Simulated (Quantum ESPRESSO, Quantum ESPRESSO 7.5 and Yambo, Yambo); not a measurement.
# A GW chain in Yambo: PdS2 (1T monolayer)

How does a plane-wave GW calculation on PdS2 (1T monolayer) run from the first input to the gap?

Method: PBE and many-body steps on it, plane waves, in Quantum ESPRESSO 7.5 and Yambo 5.3.0.

In doubt: a PseudoDojo file used here is known to give poor structures and forces, which bears on pressures, cells, forces and phonons.

## (1) Set-up

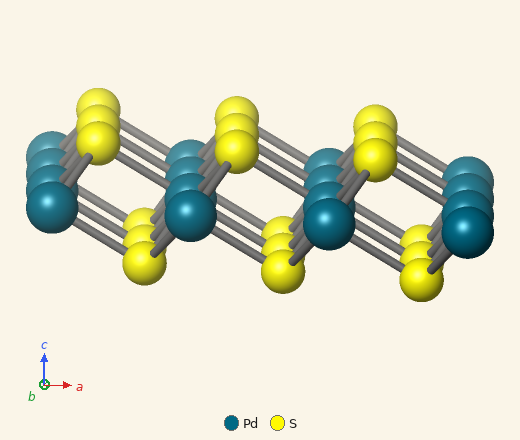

The cell as given, nearly edge on (palladium blue, sulfur yellow). 3×3×1 cells are drawn. Some periodic images of atoms are drawn too.

The cell holds 3 atoms: 1 Pd and 2 S. Its edges and angles: a = 3.550 Å, b = 3.550 Å, c = 15.000 Å, α = 90.0°, β = 90.0°, γ = 120.0°. Vacuum lies along c.

The structure was relaxed with PBE. The runs that relaxed it are not among those shown.

## (2) Ground state

This step: Quantum ESPRESSO 7.5; DFT, PBE, plane waves, norm-conserving pseudopotentials.

The ground-state density comes first.

Contents of pw.in:

```
&control
  calculation = 'scf'
  prefix = 'x'
  outdir = 'o'
  pseudo_dir = 'pseudo'
/
&system
  ibrav = 0
  nat = 3
  ntyp = 2
  ecutwfc = 74.0
  nbnd = 20
  force_symmorphic = .true.
/
&electrons
  conv_thr = 1e-10
  electron_maxstep = 80
  mixing_beta = 0.5
/
ATOMIC_SPECIES
  Pd 106.42 Pd.upf
  S 32.06 S.upf
CELL_PARAMETERS angstrom
  3.5501569338 0.0000000000 0.0000000000
  -1.7750784670 3.0745260921 0.0000000000
  0.0000000000 0.0000000000 15.0000000000
ATOMIC_POSITIONS crystal
  Pd 0.0000000000 0.0000000000 0.5000000000
  S 0.3333333333 0.6666666667 0.5829582139
  S 0.6666666667 0.3333333333 0.4170417861
K_POINTS automatic
  12 12 1 0 0 0
```

Command:

```console
$ OMP_NUM_THREADS=1 mpirun -n 4 pw.x -nk 4 -in pw.in > pw.out
```

The program printed:

```text
Program PWSCF v.7.5 starts

     This program is part of the open-source Quantum ESPRESSO suite
     for quantum simulation of materials; please cite
         "P. Giannozzi et al., J. Phys.:Condens. Matter 21 395502 (2009);
         "P. Giannozzi et al., J. Phys.:Condens. Matter 29 465901 (2017);
         "P. Giannozzi et al., J. Chem. Phys. 152 154105 (2020);
     in publications or presentations arising from this work. More details at
     Message from routine setup:
     using ibrav=0 with symmetry is DISCOURAGED, use correct ibrav instead

     G-vector sticks info

     bravais-lattice index     =            0
     lattice parameter (alat)  =       6.7088  a.u.
     unit-cell volume          =    1104.8761 (a.u.)^3
     number of atoms/cell      =            3
     number of atomic types    =            2
     number of electrons       =        30.00
     number of Kohn-Sham states=           20
     kinetic-energy cutoff     =      74.0000  Ry
     charge density cutoff     =     296.0000  Ry
     scf convergence threshold =      1.0E-10
     mixing beta               =       0.5000
     number of iterations used =            8  plain     mixing
     Exchange-correlation= PBE
                           (   1   4   3   4   0   0   0)

     celldm(1)=   6.708824  celldm(2)=   0.000000  celldm(3)=   0.000000
     celldm(4)=   0.000000  celldm(5)=   0.000000  celldm(6)=   0.000000

     crystal axes: (cart. coord. in units of alat)
               a(1) = (   1.000000   0.000000   0.000000 )
               a(2) = (  -0.500000   0.866025   0.000000 )
               a(3) = (   0.000000   0.000000   4.225165 )

     reciprocal axes: (cart. coord. in units 2 pi/alat)
               b(1) = (  1.000000  0.577350 -0.000000 )
               b(2) = (  0.000000  1.154701  0.000000 )
               b(3) = (  0.000000 -0.000000  0.236677 )
     Pseudo is Norm-conserving + core correction, Zval = 18.0
     Generated using ONCVPSP code by D. R. Hamann
     Using radial grid of 1252 points,  6 beta functions with:
     Pseudo is Norm-conserving + core correction, Zval =  6.0
     Generated using ONCVPSP code by D. R. Hamann
     Using radial grid of 1146 points,  6 beta functions with:
     Pd               18.00   106.42000     Pd( 1.00)
     S                 6.00    32.06000     S ( 1.00)

     12 Sym. Ops., with inversion, found

   Cartesian axes

     site n.     atom                  positions (alat units)
         1        Pd     tau(   1) = (   0.0000000   0.0000000   2.1125827  )
         2        S      tau(   2) = (  -0.0000000   0.5773503   2.4630948  )
         3        S      tau(   3) = (   0.5000000   0.2886751   1.7620705  )

     number of k points=    19
                       cart. coord. in units 2pi/alat
        k(    1) = (   0.0000000   0.0000000   0.0000000), wk =   0.0138889
        k(    2) = (   0.0000000   0.0962250   0.0000000), wk =   0.0833333
        k(    3) = (   0.0000000   0.1924501   0.0000000), wk =   0.0833333
        k(    4) = (   0.0000000   0.2886751   0.0000000), wk =   0.0833333
        k(    5) = (   0.0000000   0.3849002   0.0000000), wk =   0.0833333
        k(    6) = (   0.0000000   0.4811252   0.0000000), wk =   0.0833333
        k(    7) = (   0.0000000  -0.5773503   0.0000000), wk =   0.0416667
        k(    8) = (   0.0833333   0.1443376   0.0000000), wk =   0.0833333
        k(    9) = (   0.0833333   0.2405626   0.0000000), wk =   0.1666667
        k(   10) = (   0.0833333   0.3367877   0.0000000), wk =   0.1666667
     [... 7 further rows ...]
        k(   18) = (   0.2500000   0.5292377   0.0000000), wk =   0.1666667
        k(   19) = (   0.3333333   0.5773503   0.0000000), wk =   0.0277778

     Dense  grid:    95135 G-vectors     FFT dimensions: (  40,  40, 160)

     Initial potential from superposition of free atoms

     starting charge      29.9998, renormalised to      30.0000
     Starting wfcs are   17 randomized atomic wfcs +    3 random wfcs

     per-process dynamical memory:    83.0 Mb

     Self-consistent Calculation

     iteration #  1     ecut=    74.00 Ry     beta= 0.50

     total energy              =    -313.88798552 Ry
     estimated scf accuracy    <       2.42217569 Ry

     iteration #  2     ecut=    74.00 Ry     beta= 0.50

     total energy              =    -314.70039968 Ry
     estimated scf accuracy    <       4.46479156 Ry

     iteration #  3     ecut=    74.00 Ry     beta= 0.50

     total energy              =    -315.13759982 Ry
     estimated scf accuracy    <       0.12862276 Ry

     iteration #  4     ecut=    74.00 Ry     beta= 0.50

     total energy              =    -315.16176543 Ry
     estimated scf accuracy    <       0.00337779 Ry

     iteration #  5     ecut=    74.00 Ry     beta= 0.50

     total energy              =    -315.16220944 Ry
     estimated scf accuracy    <       0.00055783 Ry

     iteration #  6     ecut=    74.00 Ry     beta= 0.50

     total energy              =    -315.16230819 Ry
     estimated scf accuracy    <       0.00025835 Ry

     iteration #  7     ecut=    74.00 Ry     beta= 0.50

     total energy              =    -315.16236353 Ry
     estimated scf accuracy    <       0.00002391 Ry

     iteration #  8     ecut=    74.00 Ry     beta= 0.50

     total energy              =    -315.16236600 Ry
     estimated scf accuracy    <       0.00000112 Ry

     iteration #  9     ecut=    74.00 Ry     beta= 0.50

     total energy              =    -315.16236631 Ry
     estimated scf accuracy    <       0.00000009 Ry

     iteration # 10     ecut=    74.00 Ry     beta= 0.50

     total energy              =    -315.16236631 Ry
     estimated scf accuracy    <       0.00000004 Ry

     iteration # 11     ecut=    74.00 Ry     beta= 0.50

     total energy              =    -315.16236632 Ry
     estimated scf accuracy    <          4.9E-09 Ry

     iteration # 12     ecut=    74.00 Ry     beta= 0.50

     End of self-consistent calculation

          k = 0.0000 0.0000 0.0000 ( 11843 PWs)   bands (ev):

   -86.1791 -51.9031 -51.9031 -51.8222 -14.6201 -12.8224  -6.2600  -6.2600
    -6.0206  -4.0950  -4.0950  -2.0831  -1.7019  -1.1743  -1.1743   1.3776
     1.3776   4.3987   4.8895   5.3642

          k = 0.0000 0.0962 0.0000 ( 11842 PWs)   bands (ev):

   -86.1790 -51.9043 -51.9034 -51.8221 -14.5457 -12.8282  -6.2637  -6.2151
    -5.9467  -4.1811  -4.1393  -2.2622  -1.5825  -1.2543  -1.1819   1.0210
     1.2918   4.5544   5.0268   5.7063

          k = 0.0000 0.1925 0.0000 ( 11846 PWs)   bands (ev):

   -86.1789 -51.9076 -51.9042 -51.8216 -14.3323 -12.8458  -6.2522  -6.0960
    -5.7347  -4.4680  -4.2289  -2.6709  -1.4565  -1.3153  -1.2722   0.3297
     1.1325   4.9394   5.3247   6.2007

          k = 0.0000 0.2887 0.0000 ( 11874 PWs)   bands (ev):

     [... further k-points ...]

     highest occupied, lowest unoccupied level (ev):    -1.1743    0.0671

!    total energy              =    -315.16236632 Ry
     estimated scf accuracy    <          6.4E-11 Ry

     The total energy is the sum of the following terms:
     one-electron contribution =    -978.05167232 Ry
     hartree contribution      =     490.12406439 Ry
     xc contribution           =     -54.86075071 Ry
     ewald contribution        =     227.62599232 Ry

     convergence has been achieved in  12 iterations

     XML data file, charge density, pseudopotentials, collected wavefunctions

=------------------------------------------------------------------------------=
   JOB DONE.
=------------------------------------------------------------------------------=
```

Wall time 20 s (4 MPI ranks of Arm Neoverse V2, shared host); peak memory 0.52 GiB.

Numbers from this step:

- total energy: -4288.0024 eV
- gap: 1.241 eV
- k of the valence top: 0, 0, 0
- k of the conduction bottom: 0, 0.25, 0
- least direct gap: 1.434 eV

The gap is indirect, with the least direct gap 0.19 eV higher.

## (3) Bands along the symmetry lines

The cheap functional maps the bands first; the places of the edges decide which points the dearer methods must see.

Contents of pw.in:

```
&control
  calculation = 'bands'
  prefix = 'x'
  outdir = 'o'
  pseudo_dir = 'pseudo'
/
&system
  ibrav = 0
  nat = 3
  ntyp = 2
  ecutwfc = 74.0
  nbnd = 21
  force_symmorphic = .true.
/
&electrons
  conv_thr = 1e-9
  electron_maxstep = 80
  diago_full_acc = .true.
  diago_thr_init = 5e-6
/
ATOMIC_SPECIES
  Pd 106.42 Pd.upf
  S 32.06 S.upf
CELL_PARAMETERS angstrom
  3.5501569338 0.0000000000 0.0000000000
  -1.7750784670 3.0745260921 0.0000000000
  0.0000000000 0.0000000000 15.0000000000
ATOMIC_POSITIONS crystal
  Pd 0.0000000000 0.0000000000 0.5000000000
  S 0.3333333333 0.6666666667 0.5829582139
  S 0.6666666667 0.3333333333 0.4170417861
K_POINTS crystal
  25
  0.00000000 0.00000000 0.00000000 1
  0.06250000 0.00000000 0.00000000 1
  0.12500000 0.00000000 0.00000000 1
  0.18750000 0.00000000 0.00000000 1
  0.25000000 0.00000000 0.00000000 1
  0.31250000 0.00000000 0.00000000 1
  0.37500000 0.00000000 0.00000000 1
  0.43750000 0.00000000 0.00000000 1
  0.50000000 0.00000000 0.00000000 1
  0.47916667 0.04166667 0.00000000 1
  0.45833333 0.08333333 0.00000000 1
  0.43750000 0.12500000 0.00000000 1
  0.41666666 0.16666666 0.00000000 1
  0.39583333 0.20833333 0.00000000 1
  0.37500000 0.25000000 0.00000000 1
  0.35416666 0.29166666 0.00000000 1
  0.33333333 0.33333333 0.00000000 1
  0.29166666 0.29166666 0.00000000 1
  0.25000000 0.25000000 0.00000000 1
  0.20833333 0.20833333 0.00000000 1
  0.16666666 0.16666666 0.00000000 1
  0.12500000 0.12500000 0.00000000 1
  0.08333333 0.08333333 0.00000000 1
  0.04166667 0.04166667 0.00000000 1
  0.00000000 0.00000000 0.00000000 1
```

The program printed:

```text
[banner, memory and clock lines left out]
Program PWSCF v.7.5 starts

     Atomic positions and unit cell read from directory:
     o/x.save/

     Message from routine setup:
     using ibrav=0 with symmetry is DISCOURAGED, use correct ibrav instead

     G-vector sticks info

     bravais-lattice index     =            0
     lattice parameter (alat)  =       6.7088  a.u.
     unit-cell volume          =    1104.8761 (a.u.)^3
     number of atoms/cell      =            3
     number of atomic types    =            2
     number of electrons       =        30.00
     number of Kohn-Sham states=           21
     kinetic-energy cutoff     =      74.0000  Ry
     charge density cutoff     =     296.0000  Ry
     Exchange-correlation= PBE
                           (   1   4   3   4   0   0   0)

     celldm(1)=   6.708824  celldm(2)=   0.000000  celldm(3)=   0.000000
     celldm(4)=   0.000000  celldm(5)=   0.000000  celldm(6)=   0.000000

     crystal axes: (cart. coord. in units of alat)
               a(1) = (   1.000000   0.000000   0.000000 )
               a(2) = (  -0.500000   0.866025   0.000000 )
               a(3) = (   0.000000   0.000000   4.225165 )

     reciprocal axes: (cart. coord. in units 2 pi/alat)
               b(1) = (  1.000000  0.577350 -0.000000 )
               b(2) = (  0.000000  1.154701  0.000000 )
               b(3) = (  0.000000 -0.000000  0.236677 )
     Pseudo is Norm-conserving + core correction, Zval = 18.0
     Generated using ONCVPSP code by D. R. Hamann
     Using radial grid of 1252 points,  6 beta functions with:
     Pseudo is Norm-conserving + core correction, Zval =  6.0
     Generated using ONCVPSP code by D. R. Hamann
     Using radial grid of 1146 points,  6 beta functions with:
     Pd               18.00   106.42000     Pd( 1.00)
     S                 6.00    32.06000     S ( 1.00)

     12 Sym. Ops., with inversion, found

   Cartesian axes

     site n.     atom                  positions (alat units)
         1        Pd     tau(   1) = (   0.0000000   0.0000000   2.1125827  )
         2        S      tau(   2) = (  -0.0000000   0.5773503   2.4630948  )
         3        S      tau(   3) = (   0.5000000   0.2886751   1.7620705  )

     number of k points=    25
                       cart. coord. in units 2pi/alat
        k(    1) = (   0.0000000   0.0000000   0.0000000), wk =   0.0800000
        k(    2) = (   0.0625000   0.0360844   0.0000000), wk =   0.0800000
        k(    3) = (   0.1250000   0.0721688   0.0000000), wk =   0.0800000
[...]
[... 13 further rows ...]
        k(   24) = (   0.0416667   0.0721688   0.0000000), wk =   0.0800000
        k(   25) = (   0.0000000   0.0000000   0.0000000), wk =   0.0800000

     Dense  grid:    95135 G-vectors     FFT dimensions: (  40,  40, 160)

     The potential is recalculated from file :
     o/x.save/charge-density

     Starting wfcs are   17 randomized atomic wfcs +    4 random wfcs

     Band Structure Calculation

     End of band structure calculation

          k = 0.0000 0.0000 0.0000 ( 11843 PWs)   bands (ev):

   -86.1792 -51.9032 -51.9032 -51.8224 -14.6201 -12.8224  -6.2600  -6.2600
    -6.0207  -4.0951  -4.0951  -2.0832  -1.7020  -1.1743  -1.1743   1.3776
     1.3776   4.3987   4.8895   5.3642   5.8085

          k = 0.0625 0.0361 0.0000 ( 11826 PWs)   bands (ev):

   -86.1792 -51.9039 -51.9034 -51.8223 -14.5781 -12.8257  -6.2627  -6.2345
[...]
1.3269   4.4886   4.9727   5.5652   5.9205

          k = 0.1250 0.0722 0.0000 ( 11854 PWs)   bands (ev):

[...]
1.2098   4.7266   5.1609   6.0155   6.2291

[...]
k = 0.0417 0.0722 0.0000 ( 11839 PWs)   bands (ev):

[...]
1.3035   4.5174   4.9967   5.6296   5.9566

          k = 0.0000 0.0000 0.0000 ( 11843 PWs)   bands (ev):

   -86.1792 -51.9032 -51.9032 -51.8224 -14.6201 -12.8224  -6.2600  -6.2600
    -6.0207  -4.0951  -4.0951  -2.0832  -1.7020  -1.1743  -1.1743   1.3776
     1.3776   4.3987   4.8895   5.3643   5.8085

     XML data file, pseudopotentials, collected wavefunctions
```

Elapsed: 9.9 s, on 4 MPI ranks; peak memory 0.39 GiB.

Numbers from this step:

* gap: 1.241 eV
* k of the valence top: 0, 0, 0
* k of the conduction bottom: 0.25, 0, 0
* least direct gap: 1.434 eV

The gap is 1.241 eV, as in the run before at this level.

The electronic bands at the labelled points (eV, zero at the top of the highest filled band):

| point | band 12 | band 13 | band 14 | band 15 | band 16 | band 17 | band 18 | band 19 |
| --- | --- | --- | --- | --- | --- | --- | --- | --- |
| Γ | -0.91 | -0.53 | 0.00 | 0.00 | 2.55 | 2.55 | 5.57 | 6.06 |
| M | -2.38 | -1.68 | -1.67 | -1.25 | 2.08 | 2.35 | 6.26 | 7.05 |
| K | -2.56 | -2.04 | -1.03 | -1.03 | 1.58 | 1.58 | 7.79 | 9.01 |
| Γ | -0.91 | -0.53 | 0.00 | 0.00 | 2.55 | 2.55 | 5.57 | 6.06 |

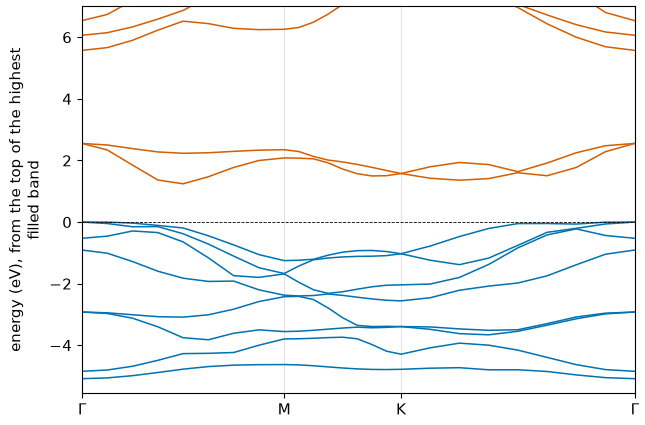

Electronic bands along the path; lines of filled and empty bands in two colours.

## (4) Empty states on the mesh, 6×6×1 mesh, 91 bands

The sums over transitions need many empty states on a uniform mesh; this step solves for them.

Contents of pw.in:

```
&control
  calculation = 'nscf'
  prefix = 'x'
  outdir = 'o'
  pseudo_dir = 'pseudo'
/
&system
  ibrav = 0
  nat = 3
  ntyp = 2
  ecutwfc = 74.0
  nbnd = 91
  force_symmorphic = .true.
/
&electrons
  conv_thr = 1e-9
  electron_maxstep = 80
  diago_full_acc = .true.
  diago_thr_init = 5e-6
/
ATOMIC_SPECIES
  Pd 106.42 Pd.upf
  S 32.06 S.upf
CELL_PARAMETERS angstrom
  3.5501569338 0.0000000000 0.0000000000
  -1.7750784670 3.0745260921 0.0000000000
  0.0000000000 0.0000000000 15.0000000000
ATOMIC_POSITIONS crystal
  Pd 0.0000000000 0.0000000000 0.5000000000
  S 0.3333333333 0.6666666667 0.5829582139
  S 0.6666666667 0.3333333333 0.4170417861
K_POINTS automatic
  6 6 1 0 0 0
```

The program printed:

```text
[banner, memory and clock lines left out]
Program PWSCF v.7.5 starts

     Atomic positions and unit cell read from directory:
     o/x.save/

     Message from routine setup:
     using ibrav=0 with symmetry is DISCOURAGED, use correct ibrav instead

     G-vector sticks info

     bravais-lattice index     =            0
     lattice parameter (alat)  =       6.7088  a.u.
     unit-cell volume          =    1104.8761 (a.u.)^3
     number of atoms/cell      =            3
     number of atomic types    =            2
     number of electrons       =        30.00
     number of Kohn-Sham states=           91
     kinetic-energy cutoff     =      74.0000  Ry
     charge density cutoff     =     296.0000  Ry
     Exchange-correlation= PBE
                           (   1   4   3   4   0   0   0)

     celldm(1)=   6.708824  celldm(2)=   0.000000  celldm(3)=   0.000000
     celldm(4)=   0.000000  celldm(5)=   0.000000  celldm(6)=   0.000000

     crystal axes: (cart. coord. in units of alat)
               a(1) = (   1.000000   0.000000   0.000000 )
               a(2) = (  -0.500000   0.866025   0.000000 )
               a(3) = (   0.000000   0.000000   4.225165 )

     reciprocal axes: (cart. coord. in units 2 pi/alat)
               b(1) = (  1.000000  0.577350 -0.000000 )
               b(2) = (  0.000000  1.154701  0.000000 )
               b(3) = (  0.000000 -0.000000  0.236677 )
     Pseudo is Norm-conserving + core correction, Zval = 18.0
     Generated using ONCVPSP code by D. R. Hamann
     Using radial grid of 1252 points,  6 beta functions with:
     Pseudo is Norm-conserving + core correction, Zval =  6.0
     Generated using ONCVPSP code by D. R. Hamann
     Using radial grid of 1146 points,  6 beta functions with:
     Pd               18.00   106.42000     Pd( 1.00)
     S                 6.00    32.06000     S ( 1.00)

     12 Sym. Ops., with inversion, found

   Cartesian axes

     site n.     atom                  positions (alat units)
         1        Pd     tau(   1) = (   0.0000000   0.0000000   2.1125827  )
         2        S      tau(   2) = (  -0.0000000   0.5773503   2.4630948  )
         3        S      tau(   3) = (   0.5000000   0.2886751   1.7620705  )

     number of k points=     7
                       cart. coord. in units 2pi/alat
        k(    1) = (   0.0000000   0.0000000   0.0000000), wk =   0.0555556
        k(    2) = (   0.0000000   0.1924501   0.0000000), wk =   0.3333333
        k(    3) = (   0.0000000   0.3849002   0.0000000), wk =   0.3333333
        k(    4) = (   0.0000000  -0.5773503   0.0000000), wk =   0.1666667
        k(    5) = (   0.1666667   0.2886751   0.0000000), wk =   0.3333333
        k(    6) = (   0.1666667   0.4811252   0.0000000), wk =   0.6666667
        k(    7) = (   0.3333333   0.5773503   0.0000000), wk =   0.1111111

     Dense  grid:    95135 G-vectors     FFT dimensions: (  40,  40, 160)

     The potential is recalculated from file :
     o/x.save/charge-density

     Starting wfcs are   17 randomized atomic wfcs +   74 random wfcs

     Band Structure Calculation

     End of band structure calculation

          k = 0.0000 0.0000 0.0000 ( 11843 PWs)   bands (ev):

   -86.1792 -51.9032 -51.9032 -51.8224 -14.6201 -12.8224  -6.2600  -6.2600
    -6.0207  -4.0951  -4.0951  -2.0832  -1.7020  -1.1743  -1.1743   1.3776
     1.3776   4.3987   4.8895   5.3642   5.8085   7.4168   7.9770   7.9770
[...]
32.4242  32.4242  32.4384

          k = 0.0000 0.1925 0.0000 ( 11846 PWs)   bands (ev):

[...]
32.9853  33.1677  33.2460

          k = 0.0000 0.3849 0.0000 ( 11890 PWs)   bands (ev):

[...]
29.1933  29.3617  29.5198  29.6404  30.0245  30.8693  31.1047  31.3517
    31.5728  32.0073  32.4200  32.4497  32.8373  33.0276  33.3121  33.7000
    34.1343  34.2112  34.6898

          k = 0.0000-0.5774 0.0000 ( 11910 PWs)   bands (ev):

     [... further k-points ...]

     highest occupied, lowest unoccupied level (ev):    -1.1743    0.3296

     XML data file, pseudopotentials, collected wavefunctions
```

Run time: 19 s. Hardware: 4 MPI ranks; peak memory 0.67 GiB; 74 s of CPU time.

This step gave:

```yaml
gap: 1.504 eV
k_of_the_valence_top: 0, 0, 0
k_of_the_conduction_bottom: 0, 0.1667, 0
least_direct_gap: 1.602 eV
k_points_computed: 7
lowest_point_of_the_top_converged_band_above_the_valence_top: 33.61 eV
```

On this mesh the gap is 1.504 eV. The earlier step found 1.241 eV, so this mesh misses an edge.

(Part 1 of 2 ends here.)

[Paths, hosts, dates, memory and timing lines, banners, echoed tables and standing remarks are left out of the program output.]

[Logs are printed without paths, hosts, clocks, repeated set-up lines and the standing remarks that a program may print on its own settings, such as how far it seeks lower states.]

[Runs of the session that timed out or met a known fault of the program may be left out.]

[Hosts, paths, dates, database ids (printed as entryN), source tags and the programs' standing remarks are cut or masked in the printed files.]
